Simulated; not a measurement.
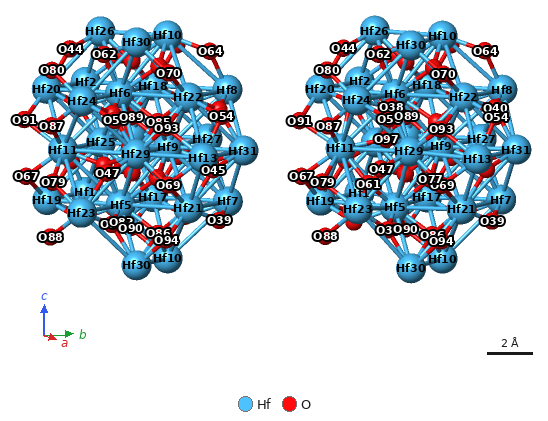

Two geometries of a defect cell of composition Hf32O65 (cell charge −2), drawn at one scale. One is the start of a relaxation, the other its converged end. A ball-and-stick model of the atoms within 5.8 Å of the atom that moves most (axes of the cell of the calculation (origin shifted)), seen slightly off an axis.

Level of theory: DFT, PBEsol, PAW, plane waves. Set-up: plane-wave cutoff 420 eV; k-point mesh 1 × 1 × 1; mesh shifted by (0.25, 0.25, 0.25); no spin polarisation; atoms relaxed in a fixed cell; force threshold 0.03 eV/Å; at most 80 steps.

### Which geometry has the lower energy?

The right one is the relaxed one. An O atom moves most: 1.08 Å along [1 −3 1]. Largest moves by element: O 1.08 Å, Hf 0.27 Å. The cell stays as it was. Some distances before and after: Hf–O 3.290 → 2.170 Å, Hf–O 3.109 → 2.086 Å, Hf–O 1.884 → 2.835 Å, O–O 1.758 → 2.260 Å. New bonds form, among them: Hf–O (3.11 → 2.09 Å), Hf–O (3.29 → 2.17 Å). Bonds break, among them: Hf–O (1.88 → 2.84 Å). Among the angles between lasting bonds that change: Hf–O–Hf 130.3° → 96.2°, Hf–O–Hf 127.9° → 107.3°, Hf–O–Hf 125.4° → 108.4°. The energy falls by 10.125 eV per cell of the calculation in 8 geometry steps. The largest force component goes from 7.2 to 0.012 eV/Å. The run may lie on a higher electronic state than the lowest, so the end point isn't shown to be the ground-state structure. The run took 9.2 s on 1 × NVIDIA GB200 with 8 threads of Arm Neoverse-V2, peak memory 2 GiB.

Limits of the set-up: the cell is charged, on a uniform background, and energies carry no finite-size correction.
